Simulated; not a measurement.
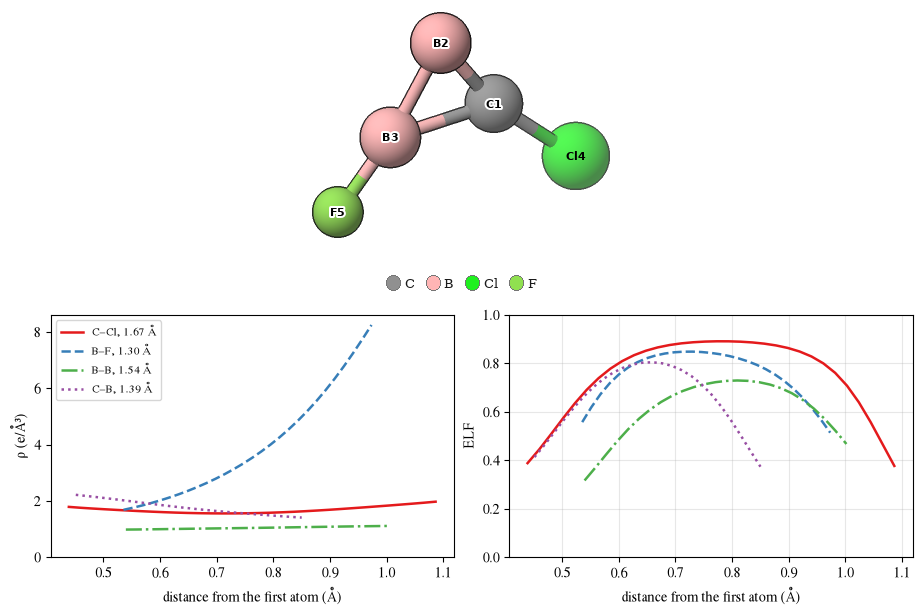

Figure. CB2ClF (SMILES FB1B=C1Cl). Total electron density and ELF along straight lines between neighbouring atoms. The curves leave out the atomic cores. The structure is drawn too.

Geometry: PBE0-D3(BJ)/def2-SVP.

Level of theory: isolated molecule in a Gaussian basis; Kohn-Sham density functional theory, functional PBE0.

Input file:

```
crystal:
  periodic: [false, false, false]
  atoms:
    - {symbol: C, position_ang: [-0.916468, 3.288512, -3.089636]}
    - {symbol: B, position_ang: [-2.183955, 3.039105, -3.597116]}
    - {symbol: B, position_ang: [-1.721401, 1.973965, -2.583460]}
    - {symbol: Cl, position_ang: [0.592523, 3.899756, -2.710694]}
    - {symbol: F, position_ang: [-1.500037, 0.994318, -1.761646]}
basis:
  gaussian:
    orbitals: def2-TZVPD
hamiltonian:
  xc: pbe0
output: {forces: true, orbitals: {seedname: orbitals}}
```

Run with:

```sh
dft run input.yaml --threads 1 --pin off --max-ram 2610MiB --events-out events.jsonl --progress --plain --runs-dir runs
```

> Compare the contacts.

C–Cl (1.67 Å): the density is about 1.6 e/Å³ at the midpoint; the ELF peaks at about 0.90 between the atoms, as expected for a covalent bond.
B–F (1.30 Å): ρ at the midpoint is about 2.4 e/Å³; the ELF peaks at about 0.85 between the atoms; a shared but strongly polarised pair.
B–B (1.54 Å): the density is about 1 e/Å³ at the midpoint; the ELF peaks at about 0.75 between the atoms.
C–B (1.39 Å): the density is about 1.6 e/Å³ at the midpoint; the ELF peaks at about 0.80 between the atoms, as expected for a covalent bond.

Run time: the run behind this (5 atoms in its input) took 4.5 s (wall time) on one thread of Intel Xeon 6975P-C (Granite Rapids). The host was shared with other jobs. The program was a development build.
